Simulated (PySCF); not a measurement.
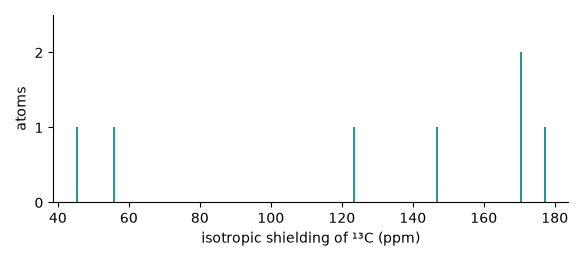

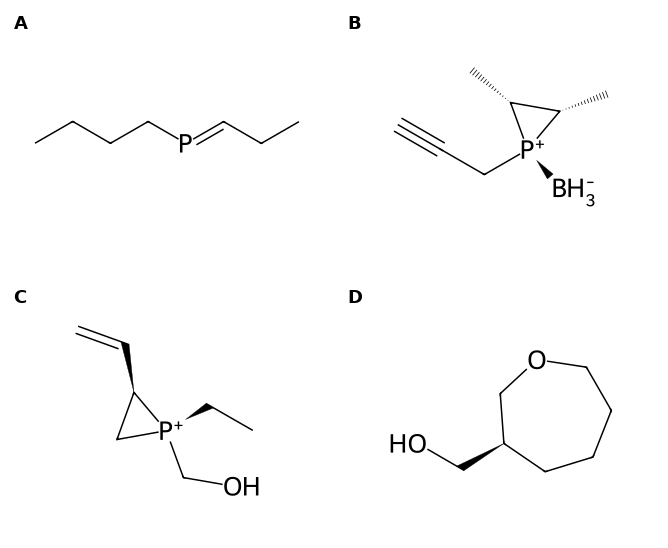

The sticks are computed shieldings of one of the molecules, for one fixed geometry (GFN2-xTB) with near-equal lines merged to their mean. Low shielding means a high chemical shift. Method: GIAO PBE0/pcSseg-1 NMR shielding, non-relativistic, gas phase (PySCF 2.14.0).

Which molecule gives this pattern?

Answer. C, `C=C[C@@H]1C[P@@+]1(CC)CO`. Its 7 C atoms give lines at 45.3, 55.9, 123.3, 146.9, 170.5 (2 atoms), 177.2 ppm.

The geometry is semi-empirical. Around B, P such bond lengths and angles can be off by a tenth of an ångström or more and by several degrees, and values that hang on the shape move with them.

Run times: 4 timed runs behind this (PBE0/pcSseg-1 NMR shielding; inputs of 23 atoms) needed 41 to 60 s of wall time each, on one thread of Arm Neoverse V1 or Arm Neoverse V2. The hosts were shared with other jobs, which can slow a run.
